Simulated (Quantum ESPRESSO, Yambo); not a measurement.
# Quasiparticle gap of TeWS (1T monolayer (Janus)) in Yambo, part 3 of 3

Wanted: ground state, empty states, screening and self-energy for TeWS (1T monolayer (Janus)).

Quantum ESPRESSO 7.5 and Yambo 5.3.0; PBE and many-body steps on it, plane waves. Known limits of the many-body steps: not at the basis limit; no spin-orbit coupling.

So far. Step 3 (Bands along the symmetry lines): The gap is 0.271 eV, as in the run before at this level. Step 4 (Empty states on the mesh, 6×6×1 mesh, 72 bands): On this mesh the gap is 0.430 eV. The earlier step found 0.271 eV, so this mesh misses an edge.

## Step 6: Screening and self-energy, 6×6×1 mesh, 72 bands, screening to 74.8 eV

Now the one-shot GW correction: screening in the RPA, then the self-energy of the levels asked for.

This step: G0W0 on PBE, plane waves, norm-conserving pseudopotentials.

File gw1.in:

```
HF_and_locXC
gw0
dyson
ppa
em1d
rim_cut
rim_w
RandQpts= 3000000
RandGvec= 100 RL
CUTGeo= "slab z"
RandGvecW= 9 RL
EXXRLvcs= 88 Ry
VXCRLvcs= 352 Ry
Chimod= "HARTREE"
% BndsRnXp
 1 | 72 |
%
NGsBlkXp= 5.5 Ry
% LongDrXp
 1 | 1 | 0 |
%
% GbndRnge
 1 | 72 |
%
DysSolver= "n"
ExtendOut
PPAPntXp= 27.21138 eV
% QPkrange
 7 | 7 | 21 | 24 |
 5 | 5 | 21 | 24 |
 1 | 1 | 21 | 24 |
%
```

The run is started by

```sh
OMP_NUM_THREADS=1 mpirun -n 4 yambo -F gw1.in -J gw1 -C gw1 > gw1.log
```

The log of the run:

```text
 Yambo, version 5.3.0

 [02] CORE Variables Setup
 =========================

  [... cell, symmetries and grids as in the set-up ...]

  [02.05] Energies & Occupations
  ==============================

  [X] === General ===
  [X] Electronic Temperature                        :  0.000000  0.000000 [eV K]
  [X] Bosonic    Temperature                        :  0.000000  0.000000 [eV K]
  [X] Finite Temperature mode                       : no
  [X] El. density                                   :  0.28642E+24 [cm-3]
  [X] Fermi Level                                   :  3.069917 [eV]

  [X] === Gaps and Widths ===
  [X] Conduction Band Min                           :  0.429560 [eV]
  [X] Valence Band Max                              :  0.000000 [eV]
  [X] Filled Bands                                  :  22
  [X] Empty Bands                                   :   23   72
  [X] Direct Gap                                    :  0.667250 [eV]
  [X] Direct Gap localized at k                     :   7
  [X] Indirect Gap                                  :  0.429560 [eV]
  [X] Indirect Gap between kpts                     :   7   5
  [X] Last valence band width                       :  1.012031 [eV]
  [X] 1st conduction band width                     :  1.108779 [eV]

 [03] Transferred momenta grid and indexing
 ==========================================

 IBZ Q-points                                      :   7
 BZ  Q-points                                      :   36

 K/Q-points units:
 rlu = crystal or reduced units; cc = cartesian coordinates; iku = interal k-units

 Q [1]          [rlu]:  0.000000  0.000000  0.000000
 Q [2]          [rlu]:  0.12456E-16  0.16667       0.0000
 Q [3]          [rlu]:  0.24912E-16  0.33333       0.0000
 Q [4]          [rlu]: -0.37368E-16 -0.50000       0.0000
 Q [5]          [rlu]:  0.166667  0.166667  0.000000
 Q [6]          [rlu]:  0.166667  0.333333  0.000000
 Q [7]          [rlu]:  0.333333  0.333333  0.000000

 [04] Coloumb potential Random Integration (RIM)
 ===============================================

 Performing RIM of v_slab

  [04.01] RIM initialization
  ==========================

  * Diagonal components only detected *

  8 x (sBL volume)        :  0.053171 [a.u.]
  sBZ random points       :  3000000
  Points outside the sBZ  :  24001124
  RL volume               :  0.239269 [a.u.]
  Integrated volume       :  0.239258 [a.u.]

  [04.02] RIM integrals
  =====================

  Gamma point sphere radius             :  0.045123 [a.u.]
  Points outside the sphere             :  2398760
  [Int_sBZ(q=0) 1/q^2]*(Vol_sBZ)^(-1/3) =:  7.599685
                                 should be <:  7.795600

  Summary of Coulomb integrals for non-metallic bands |Q|[au] RIM/Bare

  Q [1] 0.100000E-4 0.974869 * Q [2] 0.192175 1.055569
  Q [5] 0.332856 1.038406 * Q [3] 0.384349 1.031464
  Q [6] 0.508446 1.019467 * Q [4] 0.576524 1.015540
  Q [7] 0.665713 1.011492
  Non-periodic chartesian directions : none
  Optical renormalization            :  30.23562 [au]
  Polarizability dimension           : length

 [05] Coloumb potential CutOffslab
 =================================

 Cut directionsZ
 Slab Cutoff:Z
 Symmetry test passed : yes

 [06] Dipoles
 ============

  [06.01] Setup: observables and procedures
  =========================================

  [WARNING] [x,Vnl] slows the Dipoles computation. To neglect it rename the ns.kb_pp file

 [07] Dynamic Dielectric Matrix (PPA)
 ====================================

 [WR./gw1//ndb.pp]---------------------------------------------------------------
  Brillouin Zone Q/K grids (IBZ/BZ)                :    7   36    7   36
  RL vectors                                       :  17659 [WF]
  Coulomb cutoff potential                         : slab z
  Electronic Temperature                           :  0.000000 [K]
  Bosonic    Temperature                           :  0.000000 [K]
  PPA    diel. fun.  energies                      : Perdew, Burke & Ernzerhof(X)+Perdew, Burke & Ernzerhof(C)
  wavefunctions                                    : Perdew, Burke & Ernzerhof(X)+Perdew, Burke & Ernzerhof(C)
  Global Gauge                                     : length
  X matrix size                                    :  281
  X band range                                     :    1   72
  X e/h energy range                               : -1.000000 -1.000000 [eV]
  X Time ordering                                  : R
  X Hxc Kernel                                     : HARTREE
  X Drude frequency                                :  0.000000  0.000000
  X poles                                          :  100.0000 [o/o]
  RL vectors in the sum                            :  17659
  [r,Vnl] included                                 : yes
  Field direction                                  :  0.707107E-5  0.707107E-5   0.00000
  BZ energy Double Grid                            : no
  BZ energy DbGd points                            : 0
  BZ Q point size factor                           : -1.000000
  X Optical Averaged directions                    : none

 [08] Local Exchange-Correlation + Non-Local Fock
 ================================================

 [VXC] Plane waves :  115651
 [EXS] Plane waves :  14467

 QP @ state[ 1 ] K range:  1  1
 QP @ state[ 1 ] b range:  21  24
 QP @ state[ 2 ] K range:   5   5
 QP @ state[ 2 ] b range:  21  24
 QP @ state[ 3 ] K range:   7   7
 QP @ state[ 3 ] b range:  21  24

 [xc] Functional : Perdew, Burke & Ernzerhof(X)+Perdew, Burke & Ernzerhof(C)
 [xc] LIBXC used to calculate xc functional
  PP Number of Atomic Species                      :  3
  NLCC RL compoments                               :  115651
  PP Number of Atomic Species                      :  3
  NLCC RL compoments                               :  115651

 [xc] E_xc :  -30.36627 [Ha]
      E_xc :  -60.73254 [Ry]

  Local XC kind (lXC) : Perdew, Burke & Ernzerhof(X)+Perdew, Burke & Ernzerhof(C)
  Non-Local XC kind (nlXC) : Hartree-Fock

  Corrections @ K [1] :  [eV]
 <21|nlXC|21> = -15.99091  0.57291E-17 <21|lXC|21> = -15.99585 -0.37763E-15
 <22|nlXC|22> = -14.38955  0.36774E-17 <22|lXC|22> = -13.97633  0.47204E-16
 <23|nlXC|23> = -11.74284 -0.27579E-17 <23|lXC|23> = -14.57383 -0.28323E-15
 <24|nlXC|24> = -11.74281 -0.57922E-18 <24|lXC|24> = -14.57382  0.000000

  Corrections @ K [5] :  [eV]
 <21|nlXC|21> = -15.62328 -0.37819E-17 <21|lXC|21> = -13.86435  0.11801E-16
 <22|nlXC|22> = -14.84055  0.83897E-17 <22|lXC|22> = -14.71013 -0.47204E-16
 <23|nlXC|23> = -11.67599 -0.12123E-17 <23|lXC|23> = -14.83977 -0.94408E-16
 <24|nlXC|24> = -11.02184 -0.54209E-18 <24|lXC|24> = -15.34732  0.18882E-15

  Corrections @ K [7] :  [eV]
 <21|nlXC|21> = -16.06672  0.40518E-17 <21|lXC|21> = -13.72428  0.94408E-16
 <22|nlXC|22> = -13.38163  0.33853E-18 <22|lXC|22> = -14.35591 -0.47204E-16
 <23|nlXC|23> = -12.19192  0.81195E-17 <23|lXC|23> = -15.34956 -0.25962E-15
 <24|nlXC|24> = -11.56501 -0.36873E-17 <24|lXC|24> = -15.98850  0.000000

  [08.01] Hartree-Fock occupations report
  =======================================

  [Hartree-Fock] === General ===
  [Hartree-Fock] Electronic Temperature             :  0.000000  0.000000 [eV K]
  [Hartree-Fock] Bosonic    Temperature             :  0.000000  0.000000 [eV K]
  [Hartree-Fock] Finite Temperature mode            : no
  [Hartree-Fock] El. density                        :  0.28642E+24 [cm-3]
  [Hartree-Fock] Fermi Level                        :  3.069917 [eV]

  [Hartree-Fock] === Gaps and Widths ===
  [Hartree-Fock] Conduction Band Min                :  0.638863 [eV]
  [Hartree-Fock] Valence Band Max                   :  0.974280 [eV]
  [Hartree-Fock] Filled Bands                       :  22
  [Hartree-Fock] Empty Bands                        :   23   72
  [Hartree-Fock] Direct Gap                         :  1.173278 [eV]
  [Hartree-Fock] Direct Gap localized at k          :   6
  [Hartree-Fock] Indirect Gap                       : -0.335417 [eV]
  [Hartree-Fock] Indirect Gap between kpts          :   7   6
  [Hartree-Fock] Last valence band width            :  1.986312 [eV]
  [Hartree-Fock] 1st conduction band width          :  3.263888 [eV]

 [09] Dyson equation: Newton solver
 ==================================

  [09.01] RIM-W interpolation
  ===========================

  [WARNING] RIM-W works only for 2D semiconductors with slab cutoff
  Found compatible q grid: 2D
  q_min[ 1 ]:  0.16667      0.40519E-11   0.0000     [rlu]
   0.166667  0.083333  0.000000 [iku]
  q_min[ 2 ]:  0.12456E-16  0.16667       0.0000     [rlu]
   0.12456E-16  0.16667       0.0000     [iku]
  G-vectors :   9
  G-vectors loaded:   63
  Number of interpolated frequencies:  2

  Evaluating coefficients q = 0
  Evaluating coefficients q = 0

  [09.02] RIM-W integrals
  =======================

  8 x (sBL volume)        :  0.053171 [a.u.]
  sBZ random points       :  3000000
  Points outside the sBZ  :  24001124
  RL volume               :  0.239269 [a.u.]
  Integrated volume       :  0.239258 [a.u.]

  [09.03] RIM integrals
  =====================

  Comparison between head Wc = W - v averages: < Wc > [au] RIM-W/RIM

   < -Wc [Q = 1] > 0.552234E-1 0.208445E-3 * < -Wc [Q = 2] > 0.006098 0.005909
   < -Wc [Q = 3] > 0.001052 0.001030 * < -Wc [Q = 4] > 0.351790E-3 0.348166E-3
   < -Wc [Q = 5] > 0.001540 0.001499 * < -Wc [Q = 6] > 0.494826E-3 0.488526E-3
   < -Wc [Q = 7] > 0.232350E-3 0.230339E-3

  Comparison between head Wc = W - v averages: < Wc > [au] RIM-W/RIM

   < -Wc [G = 1,G`=0] > 0.552234E-1 0.208445E-3 * < -Wc [G = 2,G`=0] >-0.002792 0.000000
   < -Wc [G = 3,G`=0] >-0.002792 0.000000 * < -Wc [G = 4,G`=0] >-0.326001E-4  0.00000
   < -Wc [G = 5,G`=0] >-0.325939E-4  0.00000 * < -Wc [G = 6,G`=0] > 0.197863E-3  0.00000
   < -Wc [G = 7,G`=0] > 0.197857E-3  0.00000 * < -Wc [G = 8,G`=0] >-0.205488E-4  0.00000
   < -Wc [G = 9,G`=0] >-0.205487E-4  0.00000

 [10] G0W0 (W PPA)
 =================

 [  GW  ] Bands range     :    1   72
 [GW/PPA] G damping       :  0.100000 [eV]

 QP @ state[ 1 ] K range:  1  1
 QP @ state[ 1 ] b range:  21  24
 QP @ state[ 2 ] K range:   5   5
 QP @ state[ 2 ] b range:  21  24
 QP @ state[ 3 ] K range:   7   7
 QP @ state[ 3 ] b range:  21  24

  Sc/G bands                                       :    1   72
  Sc/G damping                                     :  0.100000 ev
  Sc bands terminator                              : no
  Sx RL components                                 :  14467

  QP @ state[ 1 ] K range                          :  1  1
  QP @ state[ 1 ] b range                          :  21  24
  QP @ state[ 2 ] K range                          :   5   5
  QP @ state[ 2 ] b range                          :  21  24
  QP @ state[ 3 ] K range                          :   7   7
  QP @ state[ 3 ] b range                          :  21  24
  GF energies kind                                 : Perdew, Burke & Ernzerhof(X)+Perdew, Burke & Ernzerhof(C)
  GF WF`s kind                                     : Perdew, Burke & Ernzerhof(X)+Perdew, Burke & Ernzerhof(C)
  Xs energies kind                                 : Perdew, Burke & Ernzerhof(X)+Perdew, Burke & Ernzerhof(C)
  Xs WF`s kind                                     : Perdew, Burke & Ernzerhof(X)+Perdew, Burke & Ernzerhof(C)

 [14] Game Over & Game summary
```

Numbers from this step:

| Property | Result |
| --- | --- |
| G0W0 gap on the points computed | 0.7032 eV |
| starting gap on the mesh | 0.4296 eV |
| k of the valence top | 0.3333, 0.3333, 0 |
| k of the conduction bottom | 0.1667, 0.1667, 0 |
| least direct G0W0 gap on the computed points | 0.9959 eV |
| Z at the valence top | 0.6733 |
| Z at the conduction bottom | 0.6657 |

The gap on the mesh goes from 0.43 eV to 0.70 eV, a correction of +0.27 eV. The start differs from the 0.27 eV found before because the two sample other k points.

Limits: finite bands, cutoff and mesh; no spin-orbit coupling. v1 is the top filled band, c1 the lowest empty one. The levels before and after the correction (eV, zero at the valence-band top of each column):

```csv
,conduction bottom,valence top
Kohn-Sham,0.43,0.00
G0W0,0.70,0.00
```

```
                        level  energy (eV)
Kohn-Sham  (0.167 0.167 0) v2       -2.185
Kohn-Sham  (0.167 0.167 0) v1       -0.668
Kohn-Sham  (0.167 0.167 0) c1        0.430
Kohn-Sham  (0.167 0.167 0) c2        1.415
Kohn-Sham  (0.333 0.333 0) v2       -3.487
Kohn-Sham  (0.333 0.333 0) v1        0.000
Kohn-Sham  (0.333 0.333 0) c1        0.667
Kohn-Sham  (0.333 0.333 0) c2        0.893
     G0W0  (0.167 0.167 0) v2       -2.470
     G0W0  (0.167 0.167 0) v1       -0.675
     G0W0  (0.167 0.167 0) c1        0.703
     G0W0  (0.167 0.167 0) c2        1.787
     G0W0  (0.333 0.333 0) v2       -3.870
     G0W0  (0.333 0.333 0) v1        0.000
     G0W0  (0.333 0.333 0) c1        0.996
     G0W0  (0.333 0.333 0) c2        1.371
```

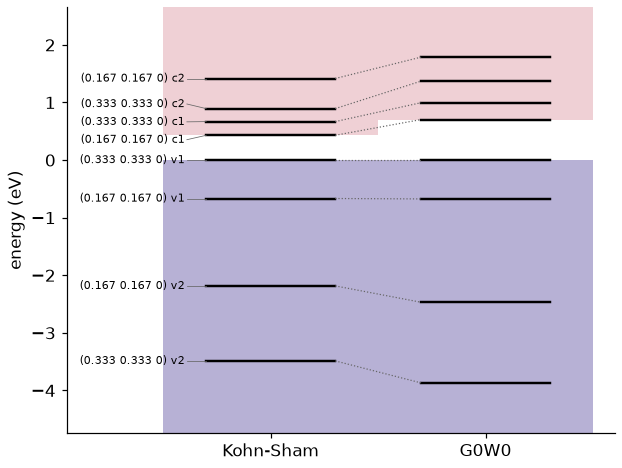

Levels before and after the correction. Shaded: valence and conduction bands.

## Step 7: Where the time went

Times are wall times on the hardware named with each run, good to a factor of about two.

```
                          step     time  memory (GiB)
                  ground state     39 s          0.69
bands along the symmetry lines     13 s          0.51
      empty states on the mesh     18 s          0.73
```

## Step 8: Summary of results

```yaml
pbe_gap: 0.27 eV, indirect
g0w0_gap_on_the_mesh: 0.70 eV
g0w0_gap_over_the_zone_rigid_shift: 0.54 eV
gw_settings: 6×6×1 mesh, 72 bands, screening to 74.8 eV, Godby-Needs plasmon pole
known_limits: not at the basis limit; no spin-orbit coupling
```

**Reading.** G0W0 moves the gap on the mesh from 0.43 eV to 0.70 eV (+0.27 eV), with Z of 0.67 and 0.67 at the edges. The mesh misses the band edges by 0.16 eV in all; a rigid shift gives 0.54 eV for the zone. Only 3 of the mesh's irreducible points were corrected, so a valley elsewhere could overtake. The dearest step here is «screening and self-energy». Bands and cutoff are finite, so the gap is not at the basis limit. The miss can reach some tenths of an eV and take either sign; the mesh is an error of its own. In the G0W0 run levels were corrected at 3 k points alone, so a gap called «on the mesh» is the least over those, and an edge elsewhere would be missed. A denser mesh or path gives a starting gap of 0.27 eV: the GW mesh misses a band edge, so its gaps are not the fundamental one. The many-body steps are scalar-relativistic: spin-orbit coupling is not in them.

[Paths, hosts, dates, memory and timing lines, banners, echoed tables and standing remarks are left out of the program output.]

[Logs are printed without paths, hosts, clocks, repeated set-up lines and the standing remarks that a program may print on its own settings, such as how far it seeks lower states.]

[Runs of the session that timed out or met a known fault of the program may be left out.]

[Hosts, paths, dates, database ids (printed as entryN), source tags and the programs' standing remarks are cut or masked in the printed files.]
